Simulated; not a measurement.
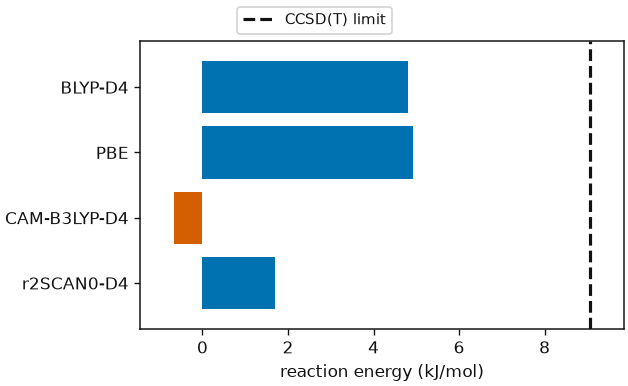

Electronic reaction energy of CH₆FGeN ([NH2][GeH2][CH2]F) + CH₄OS (OCS) → C₂H₅FOS (FCOCS) + GeNH₅ ([NH2][GeH3]) (SMILES in brackets) at several levels (functionals in def2-TZVPP unless a basis is named), isolated molecules at PBE0-D4 triple-zeta geometries, minima by their frequencies, no zero-point or thermal terms. The line is frozen-core CCSD(T) at the basis limit (MP2 extrapolated from triple and quadruple zeta, plus CCSD(T) less MP2 in a smaller set). No dispersion term is added to PBE. The limit lies 4.7 kJ/mol from CCSD(T)/def2-TZVPP, so the line itself is uncertain by a part of that.

**What range do the values span, the line included?**

From −0.7 kJ/mol (CAM-B3LYP-D4) to 9.1 kJ/mol (CCSD(T) limit).

**Which level comes closest to the line (CCSD(T) limit), and which misses most?**

Closest PBE (4.9 kJ/mol), against 9.1 kJ/mol; farthest CAM-B3LYP-D4 (−0.7 kJ/mol).

Caveats: no scalar relativity up to krypton; outer-core shells are correlated without core-valence functions, which makes the correlated values less sure; one conformer of each flexible molecule.
